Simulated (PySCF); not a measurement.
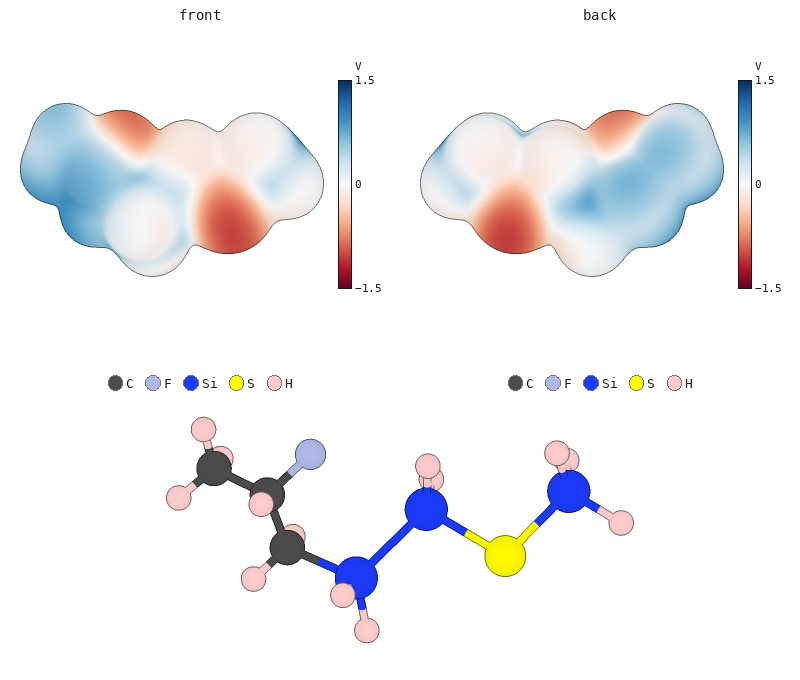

*C3H13FSSi3. The electrostatic potential painted on the density surface at 0.001 e/bohr³, seen from the front and from behind; the colour scale runs from red (negative) to blue (positive). The bare structure is drawn below in the same view.*

Geometry: GFN2-xTB.

These are results of PySCF, PBE0/pcSseg-1, SCF density, gas phase, non-relativistic, not measurements.

```xyz
21

C    -3.5859    0.8480    0.4075
C    -2.2818    0.0780    0.5417
F    -1.2917    0.9740    0.9469
C    -1.8343   -0.5908   -0.7442
Si   -0.1513   -1.4853   -0.5636
Si    1.4477    0.0621    0.0591
S     3.3405   -0.9022   -0.3920
Si    4.8014    0.4729    0.3365
H    -3.5004    1.5869   -0.3860
H    -3.8170    1.3600    1.3386
H    -4.3936    0.1622    0.1702
H    -2.3507   -0.6562    1.3547
H    -2.6090   -1.2961   -1.0400
H    -1.7783    0.1676   -1.5265
H     0.0718   -2.1589   -1.8500
H    -0.3686   -2.5499    0.4316
H     1.5318    0.4093    1.4777
H     1.4689    1.3239   -0.6864
H     6.0600   -0.1907    0.0500
H     4.5781    0.6687    1.7639
H     4.6532    1.7334   -0.3808
```

**Which sites attract a positive test charge, and which a negative one?**

A positive charge is drawn to the negative regions and a negative charge to the positive ones. The most negative region (about −1.0 V) lies over S7, the most positive (about +1.0 V) over Si8.

Run time: the PBE0/pcSseg-1 NMR shielding run behind this (21 atoms in its input) needed 59 s of wall time on one thread of Arm Neoverse V2, with a peak memory of 1.1 GiB. The host was shared with other jobs, which can slow a run.
